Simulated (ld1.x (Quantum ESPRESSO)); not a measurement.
# Pseudopotential generation for In: RRKJ, PBE, part 2 of 2

Aim: build the potential from the settings below, then test how well it stands in for the atom: other configurations, scattering, ghost states and the plane-wave cutoff that it needs.

ld1.x (Quantum ESPRESSO) 7.5; PBE, fully relativistic. The steps go on from the part before.

### 3 Testing the new file in other configurations

In.test.in

```
 &input
   title='In', zed=49., rel=2, dft='PBE', iswitch=2,
   config='[Kr] 4d10 4f-2 5s1.75 5p1.25', rel_dist='average'
 /
 &test
   file_pseudo='In.UPF', nconf=8,
   configts(1)='4s2 4p6 4d10 5s1.75 5p1.25',
   configts(2)='4s2 4p6 4d10 5s2 5p1',
   configts(3)='4s2 4p6 4d10 5s2 5p0',
   configts(4)='4s2 4p6 4d10 5s1 5p0',
   configts(5)='4s2 4p6 4d10 5s2 5p0.5',
   configts(6)='4s2 4p6 4d10 5s2 5p1.3',
   configts(7)='4s1 4p6 4d10 5s2 5p1',
   configts(8)='4s2 4p6 4d10 5s1 5p2'
 /
```

Run with:

```bash
$ ld1.x < In.test.in > In.test.out
```

In.test.out, the pseudopotential blocks, each with the warnings that came before it:

```text
     Warning: n=1, l=0 expected 0 nodes, found 1
     Warning: n=2, l=1 expected 0 nodes, found 1
     ---------------------- Testing the pseudopotential ----------------------

     In
     dirac relativistic calculation

     atomic number is 49.00   valence charge is 21.00
     dft =PBE   lsd =0 sic =0 latt =0  beta=0.20 tr2=1.0E-14
     mesh =1241 r(mesh) = 100.30140 xmin = -7.00 dx = 0.01250

     n l  j  nl             e AE (Ry)       e PS (Ry)    De AE-PS (Ry)
     1 0 0.5 4S   1( 2.00)       -8.82058       -8.82057       -0.00000
     2 1 0.5 4P   1( 2.00)       -6.10869       -6.10868       -0.00000
     2 1 1.5 4P   1( 4.00)       -5.62009       -5.62009       -0.00000
     3 2 1.5 4D   1( 4.00)       -1.43705       -1.39883       -0.03822  !
     3 2 2.5 4D   1( 6.00)       -1.37380       -1.39883        0.02503  !
     2 0 0.5 5S   1( 1.75)       -0.62245       -0.62074       -0.00170
     3 1 0.5 5P   1( 0.42)       -0.21444       -0.20990       -0.00454
     3 1 1.5 5P   1( 0.83)       -0.19167       -0.18747       -0.00420

     eps = 6.0E-15  iter = 31

     Etot =  -11766.330719 Ry,   -5883.165359 Ha, -160089.084945 eV
     Etotps =  -377.443473 Ry,    -188.721737 Ha,   -5135.380070 eV

     Ekin =     136.309696 Ry,      68.154848 Ha,    1854.587895 eV
     Encl =    -817.248976 Ry,    -408.624488 Ha,  -11119.238769 eV
     Ehrt =     319.710760 Ry,     159.855380 Ha,    4349.886488 eV
     Ecxc =     -32.770569 Ry,     -16.385284 Ha,    -445.866299 eV
     Epseu=      16.555615 Ry,       8.277807 Ha,     225.250615 eV

     ---------------------- End of pseudopotential test ----------------------

     ---------------------- Testing the pseudopotential ----------------------

     In
     [...]
     n l  j  nl             e AE (Ry)       e PS (Ry)    De AE-PS (Ry)
     1 0 0.5 4S   1( 2.00)       -8.78846       -8.78693       -0.00153
     2 1 0.5 4P   1( 2.00)       -6.07658       -6.07511       -0.00146
     2 1 1.5 4P   1( 4.00)       -5.58798       -5.58656       -0.00141
     3 2 1.5 4D   1( 4.00)       -1.40604       -1.36667       -0.03936  !
     3 2 2.5 4D   1( 6.00)       -1.34287       -1.36667        0.02380  !
     2 0 0.5 5S   1( 2.00)       -0.60319       -0.60087       -0.00232
     3 1 0.5 5P   1( 0.33)       -0.20033       -0.19557       -0.00477
     3 1 1.5 5P   1( 0.67)       -0.17836       -0.17398       -0.00438

     eps = 4.6E-15  iter = 33

     Etot =  -11766.435811 Ry,   -5883.217905 Ha, -160090.514789 eV
     Etotps =  -377.549167 Ry,    -188.774584 Ha,   -5136.818109 eV
     dEtot_ae =      -0.105092 Ry
     dEtot_ps =      -0.105694 Ry,   Delta E=       0.000602 Ry

     [...]
     ---------------------- End of pseudopotential test ----------------------

     ---------------------- Testing the pseudopotential ----------------------

     In
     [...]
     n l  j  nl             e AE (Ry)       e PS (Ry)    De AE-PS (Ry)
     1 0 0.5 4S   1( 2.00)       -9.33735       -9.33067       -0.00668  !
     2 1 0.5 4P   1( 2.00)       -6.62572       -6.61910       -0.00662  !
     2 1 1.5 4P   1( 4.00)       -6.13723       -6.13065       -0.00659  !
     3 2 1.5 4D   1( 4.00)       -1.95397       -1.90946       -0.04451  !
     3 2 2.5 4D   1( 6.00)       -1.89061       -1.90946        0.01885  !
     2 0 0.5 5S   1( 2.00)       -1.09679       -1.09127       -0.00552  !
     3 1 0.5 5P   1( 0.00)       -0.64137       -0.63213       -0.00923  !
     3 1 1.5 5P   1( 0.00)       -0.61011       -0.60119       -0.00892  !

     eps = 6.0E-15  iter = 27

     Etot =  -11766.040837 Ry,   -5883.020419 Ha, -160085.140901 eV
     Etotps =  -377.160962 Ry,    -188.580481 Ha,   -5131.536313 eV
     dEtot_ae =       0.289882 Ry
     dEtot_ps =       0.282511 Ry,   Delta E=       0.007371 Ry

     [...]
     ---------------------- End of pseudopotential test ----------------------

     ---------------------- Testing the pseudopotential ----------------------

     In
     [...]
     n l  j  nl             e AE (Ry)       e PS (Ry)    De AE-PS (Ry)
     1 0 0.5 4S   1( 2.00)      -10.11586      -10.11383       -0.00203
     2 1 0.5 4P   1( 2.00)       -7.40414       -7.40172       -0.00241
     2 1 1.5 4P   1( 4.00)       -6.91560       -6.91288       -0.00272
     3 2 1.5 4D   1( 4.00)       -2.72279       -2.68040       -0.04239  !
     3 2 2.5 4D   1( 6.00)       -2.65862       -2.68040        0.02178  !
     2 0 0.5 5S   1( 1.00)       -1.73951       -1.73567       -0.00384
     3 1 0.5 5P   1( 0.00)       -1.22118       -1.21029       -0.01088  !
     3 1 1.5 5P   1( 0.00)       -1.17862       -1.16771       -0.01091  !

     eps = 7.5E-15  iter = 26

     Etot =  -11764.627093 Ry,   -5882.313546 Ha, -160065.905928 eV
     Etotps =  -375.752097 Ry,    -187.876049 Ha,   -5112.367723 eV
     dEtot_ae =       1.703626 Ry
     dEtot_ps =       1.691376 Ry,   Delta E=       0.012250 Ry

     [...]
     ---------------------- End of pseudopotential test ----------------------

     ---------------------- Testing the pseudopotential ----------------------

     In
     [...]
     n l  j  nl             e AE (Ry)       e PS (Ry)    De AE-PS (Ry)
     1 0 0.5 4S   1( 2.00)       -9.04513       -9.04091       -0.00423
     2 1 0.5 4P   1( 2.00)       -6.33336       -6.32921       -0.00416
     2 1 1.5 4P   1( 4.00)       -5.84482       -5.84071       -0.00411
     3 2 1.5 4D   1( 4.00)       -1.66253       -1.62051       -0.04202  !
     3 2 2.5 4D   1( 6.00)       -1.59930       -1.62051        0.02121  !
     2 0 0.5 5S   1( 2.00)       -0.83718       -0.83312       -0.00406
     3 1 0.5 5P   1( 0.17)       -0.40862       -0.40160       -0.00702  !
     3 1 1.5 5P   1( 0.33)       -0.38210       -0.37545       -0.00666  !

     eps = 4.2E-15  iter = 32

     Etot =  -11766.292847 Ry,   -5883.146424 Ha, -160088.569674 eV
     Etotps =  -377.409027 Ry,    -188.704513 Ha,   -5134.911401 eV
     dEtot_ae =       0.037872 Ry
     dEtot_ps =       0.034447 Ry,   Delta E=       0.003425 Ry

     [...]
     ---------------------- End of pseudopotential test ----------------------

     ---------------------- Testing the pseudopotential ----------------------

     In
     [...]
     n l  j  nl             e AE (Ry)       e PS (Ry)    De AE-PS (Ry)
     1 0 0.5 4S   1( 2.00)       -8.65715       -8.65739        0.00024
     2 1 0.5 4P   1( 2.00)       -5.94522       -5.94552        0.00031
     2 1 1.5 4P   1( 4.00)       -5.45659       -5.45695        0.00035
     3 2 1.5 4D   1( 4.00)       -1.27465       -1.23702       -0.03763  !
     3 2 2.5 4D   1( 6.00)       -1.21150       -1.23702        0.02551  !
     2 0 0.5 5S   1( 2.00)       -0.48021       -0.47915       -0.00106
     3 1 0.5 5P   1( 0.43)       -0.09149       -0.08817       -0.00333
     3 1 1.5 5P   1( 0.87)       -0.07221       -0.06927       -0.00294

     eps = 5.7E-15  iter = 30

     Etot =  -11766.475092 Ry,   -5883.237546 Ha, -160091.049247 eV
     Etotps =  -377.587307 Ry,    -188.793654 Ha,   -5137.337028 eV
     dEtot_ae =      -0.144374 Ry
     dEtot_ps =      -0.143834 Ry,   Delta E=      -0.000540 Ry

     [...]
     ---------------------- End of pseudopotential test ----------------------

     ---------------------- Testing the pseudopotential ----------------------

     In
     [...]
     n l  j  nl             e AE (Ry)       e PS (Ry)    De AE-PS (Ry)
     1 0 0.5 4S   1( 1.00)       -9.98633       -9.98597       -0.00035
     2 1 0.5 4P   1( 2.00)       -7.25154       -7.25164        0.00010
     2 1 1.5 4P   1( 4.00)       -6.74977       -6.74891       -0.00086
     3 2 1.5 4D   1( 4.00)       -2.47857       -2.42692       -0.05165  !
     3 2 2.5 4D   1( 6.00)       -2.40946       -2.42692        0.01746  !
     2 0 0.5 5S   1( 2.00)       -1.28671       -1.28718        0.00047
     3 1 0.5 5P   1( 0.33)       -0.77513       -0.76591       -0.00922  !
     3 1 1.5 5P   1( 0.67)       -0.73548       -0.72605       -0.00943  !

     eps = 9.4E-15  iter = 27

     Etot =  -11757.063980 Ry,   -5878.531990 Ha, -159963.004533 eV
     Etotps =  -368.178049 Ry,    -184.089025 Ha,   -5009.317551 eV
     dEtot_ae =       9.266739 Ry
     dEtot_ps =       9.265424 Ry,   Delta E=       0.001315 Ry

     [...]
     ---------------------- End of pseudopotential test ----------------------

     ---------------------- Testing the pseudopotential ----------------------

     In
     [...]
     n l  j  nl             e AE (Ry)       e PS (Ry)    De AE-PS (Ry)
     1 0 0.5 4S   1( 2.00)       -8.91173       -8.91643        0.00470
     2 1 0.5 4P   1( 2.00)       -6.19979       -6.20427        0.00448
     2 1 1.5 4P   1( 4.00)       -5.71119       -5.71551        0.00432
     3 2 1.5 4D   1( 4.00)       -1.52475       -1.48997       -0.03478  !
     3 2 2.5 4D   1( 6.00)       -1.46123       -1.48997        0.02875  !
     2 0 0.5 5S   1( 1.00)       -0.67570       -0.67577        0.00007
     3 1 0.5 5P   1( 0.67)       -0.25374       -0.24983       -0.00391
     3 1 1.5 5P   1( 1.33)       -0.22877       -0.22510       -0.00367

     eps = 9.6E-15  iter = 29

     Etot =  -11766.007418 Ry,   -5883.003709 Ha, -160084.686210 eV
     Etotps =  -377.117753 Ry,    -188.558876 Ha,   -5130.948414 eV
     dEtot_ae =       0.323301 Ry
     dEtot_ps =       0.325721 Ry,   Delta E=      -0.002420 Ry

     [...]
     ---------------------- End of pseudopotential test ----------------------
```

The tests as a table, with energies relative to 4s2 4p6 4d10 5s1.75 5p1.25.

```csv
valence configuration,charge,ΔE all-electron (eV),error AE − PS (meV)
4s2 4p6 4d10 5s2 5p1,0,-1.430,+8.2
4s2 4p6 4d10 5s2 5p0,+1,3.944,+100
4s2 4p6 4d10 5s1 5p0,+2,23.179,+167
4s2 4p6 4d10 5s2 5p0.5,+0.5,0.515,+47
4s2 4p6 4d10 5s2 5p1.3,-0.3,-1.964,-7.3
4s1 4p6 4d10 5s2 5p1,+1,126.080,+18
4s2 4p6 4d10 5s1 5p2,0,4.399,-33
```

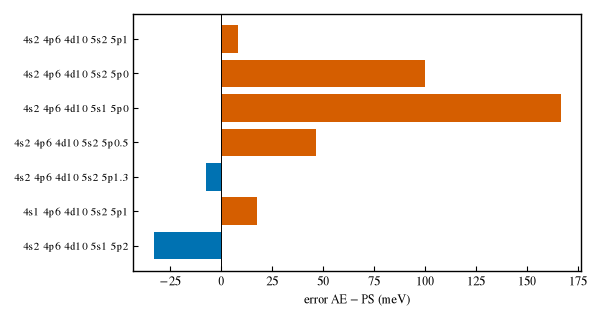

Error of the potential in each test configuration.

### 4 Scattering by logarithmic derivatives

Taken from the files of the generation run. The phase is arctan(r·u′/u) with u = r·R, unwrapped, with energies in Ry. A pole is an energy at which the radial function vanishes at the test radius. The pseudo phase is shifted by a multiple of π to meet the all-electron one at the reference energy. Levels narrower than the energy grid can be missing from the poles. The last column is the largest difference on the grid between −1 and +1 Ry.

```tsv
channel	radius (bohr)	reference (Ry)	poles AE	poles PS	window around the reference with phases within 0.05 rad (Ry)	largest difference near zero (rad)
s	1.94	-8.82	-8.74	-8.74, 4.44	the whole range	0.034
p1/2	1.94	-6.11	-5.96	-5.96	the whole range	0.028
p3/2	1.94	-5.62	-5.43	-5.43	the whole range	0.032
d3/2	1.94	-1.44	-0.84	-0.78	not even at the reference energy	0.022
d5/2	1.94	-1.37	-0.75	-0.78	-1.4 to 2.8	0.012
f5/2	1.94	0.20	4.46	4.88	below 2.2	0.001
f7/2	1.94	0.20	4.47	4.89	below 2.2	0.001
```

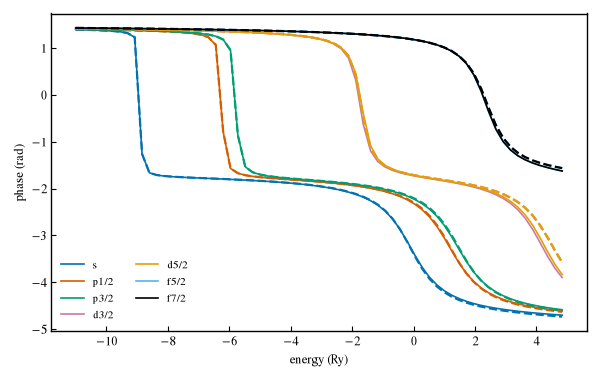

All-electron (solid) and pseudo (dashed) phases against energy.

### 5 Plane-wave convergence, by spherical Bessel functions

A separate test, outside the generator: the pseudo-atom's Hamiltonian at the reference potential is diagonalised in spherical Bessel functions j_l(qr) that vanish at 20 bohr, with q² up to the cutoff.

All-electron valence levels (Ry): 4s -8.8206, 5s -0.6224, 4p1/2 -6.1087, 5p1/2 -0.2144, 4p3/2 -5.6201, 5p3/2 -0.1917, 4d3/2 -1.4370, 4d5/2 -1.3738. The lowest levels of each channel (Ry) by cutoff; the last column sums, over occupied levels, occupation times the distance from the level at 400 Ry. A positive value at high cutoff is not a bound level.

```
cutoff (Ry)     s #1     s #2  p1/2 #1  p1/2 #2  p3/2 #1  p3/2 #2  f5/2 #1  f7/2 #1  d3/2 #1  d5/2 #1  Σ f·Δε (mRy)
          8  -7.3520  -0.4536  -2.9866  -0.0728  -2.8980  -0.0709   0.0986   0.0986   0.0136   0.0136       34634.0
         18  -7.5927  -0.5238  -5.4278  -0.1607  -5.0967  -0.1510   0.0986   0.0986  -0.4388  -0.4388       15725.0
         40  -8.4461  -0.5693  -6.0886  -0.2074  -5.5867  -0.1857   0.0986   0.0986  -1.3048  -1.3048        1949.3
         60  -8.7726  -0.6089  -6.0959  -0.2086  -5.6024  -0.1861   0.0986   0.0986  -1.3956  -1.3956         239.9
         90  -8.8202  -0.6192  -6.1081  -0.2090  -5.6194  -0.1867   0.0986   0.0986  -1.3983  -1.3983           6.7
        110  -8.8203  -0.6192  -6.1084  -0.2090  -5.6198  -0.1867   0.0986   0.0986  -1.3984  -1.3984           3.4
        140  -8.8206  -0.6192  -6.1086  -0.2091  -5.6200  -0.1867   0.0986   0.0986  -1.3985  -1.3985           0.9
        180  -8.8206  -0.6192  -6.1087  -0.2091  -5.6201  -0.1867   0.0986   0.0986  -1.3985  -1.3985           0.4
        400  -8.8206  -0.6193  -6.1087  -0.2091  -5.6201  -0.1867   0.0986   0.0986  -1.3985  -1.3985           0.0
```

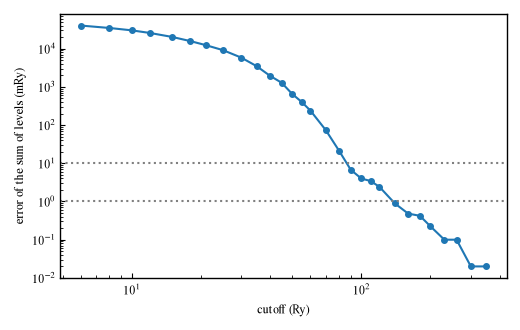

Occupation-weighted error of the valence levels against the cutoff; the dotted lines mark 10 and 1 mRy.

The sum stays within 10 mRy from 90 Ry and within 1 mRy from 140 Ry. The sum leaves out empty levels, which can need more. Ghost test: no level below the all-electron spectrum of its channel (s, p1/2, p3/2, f5/2, f7/2, d3/2, d5/2 tested).

### 6 Summary of results

What follows sums up all 2 parts.

| quantity | value |
| --- | --- |
| cutoffs for 10 and 1 mRy, occupied levels | 90 Ry and 140 Ry |
| bound ghosts | none found |
| largest miss of a reference level | 520 meV (4d) |
| largest test error (AE − PS) | +167 meV, for 4s2 4p6 4d10 5s1 5p0 |
| largest phase difference near zero energy, channels read | 0.034 rad |

In words: Already in the reference configuration the 4d level is off by 520 meV: its channel is the local one, which carries no spin-orbit splitting. By total energies transferability is poor: the largest error is 167 meV on 23.2 eV, for 4s2 4p6 4d10 5s1 5p0. It counts as hard, with 90 Ry needed at the looser tolerance. It is free of bound ghosts as far as tested. Near zero energy the largest phase difference among the channels read is 0.03 rad, in the s channel.

The run behind this needed 2.5 s of wall time on one thread (processor not recorded).
